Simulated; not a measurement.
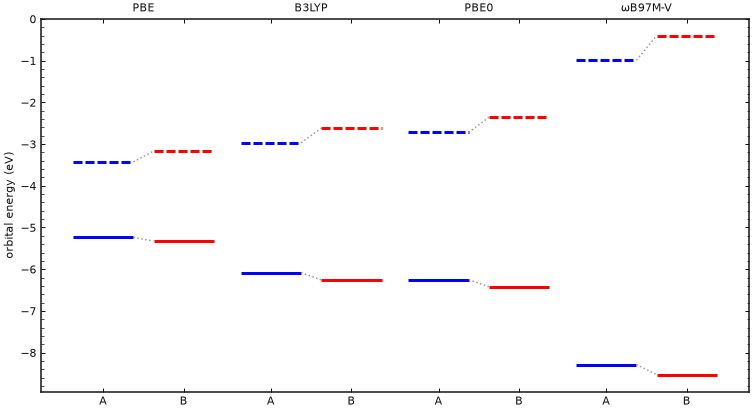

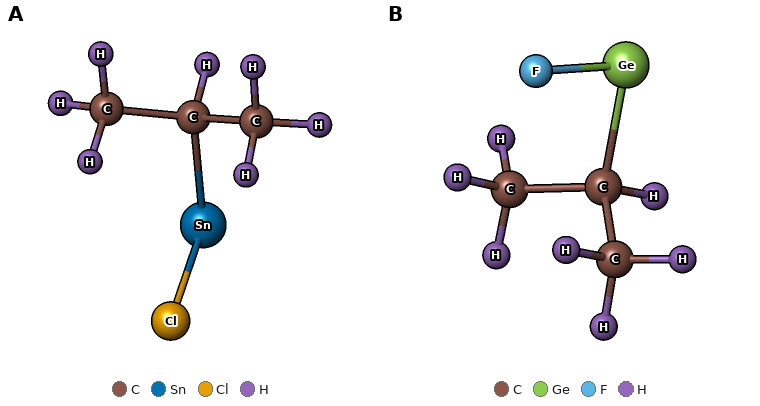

One change: A, C₃H₇ClSn (SMILES C[CH](C)[Sn][Cl]), becomes B, C₃H₇FGe (SMILES C[CH](C)[Ge][F]). SnCl (bound through Sn) on C is replaced by GeF (bound through Ge). HOMO (solid) and LUMO (dashed) computed in def2-TZVPP at PBE0-D4/def2-TZVP geometries, both minima by their frequencies, gas phase.

What does the change do to HOMO and LUMO?

PBE: the HOMO falls by 0.09 eV, the LUMO rises by 0.26 eV, and the separation goes from 1.81 to 2.16 eV. B3LYP: the HOMO falls by 0.18 eV, the LUMO rises by 0.35 eV, and the separation goes from 3.11 to 3.64 eV. PBE0: the HOMO falls by 0.17 eV, the LUMO rises by 0.37 eV, and the separation goes from 3.53 to 4.06 eV. ωB97M-V: the HOMO falls by 0.24 eV, the LUMO rises by 0.58 eV, and the separation goes from 7.30 to 8.12 eV.

Do the functionals agree on the effect?

They agree on the direction for both levels; the HOMO shift lies between −0.24 and −0.09 eV and the LUMO shift between 0.26 and 0.58 eV, while the separations themselves differ by up to 6.0 eV between functionals.

Known limits of this run: core potentials past krypton; spin-orbit coupling is left out, and with Sn it can shift these values; one conformer of each flexible molecule.
